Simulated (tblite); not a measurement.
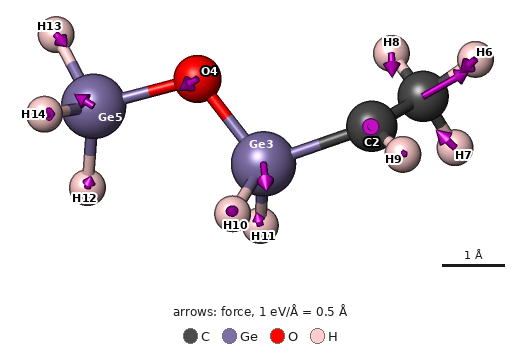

Starting geometry of C2H9Ge2O (multiplicity 2) with the computed forces as purple arrows. The picture is a ball-and-stick view, seen from a free direction.

Method: tblite, GFN2-xTB geometry optimisation, gas phase. 

> Is this structure relaxed? If not, where do the atoms go?

It isn't relaxed: the largest force vector, on a C atom, is 1.83 eV/Å. The final displacements have little in common with the starting forces (cosine between the two patterns 0.22). The atom that moves furthest after the best rigid fit is an H atom (2.02 Å). By element the largest moves are H 2.02 Å, O 1.63 Å, Ge 0.93 Å, C 0.76 Å. Some distances before and after: Ge–H 1.556 → 1.505 Å, Ge–H 1.544 → 1.496 Å, Ge–O 1.777 → 1.730 Å, C–H 1.129 → 1.094 Å. Bond angles that change, for instance: Ge–O–Ge 113.9° → 141.3°, O–Ge–H 112.9° → 99.1°, O–Ge–H 111.8° → 103.0°. Among other motions, groups turn about Ge–O by about 140°, Ge–O by about 135°. After 115 geometry steps the energy has fallen by 0.513 eV.

Cost: the GFN2-xTB geometry optimisation behind this (14 atoms in its input) took 0.7 s (wall time) on one thread of Arm Neoverse V1, with a peak memory of 0.18 GiB. The host was shared with other jobs, which can slow a run.
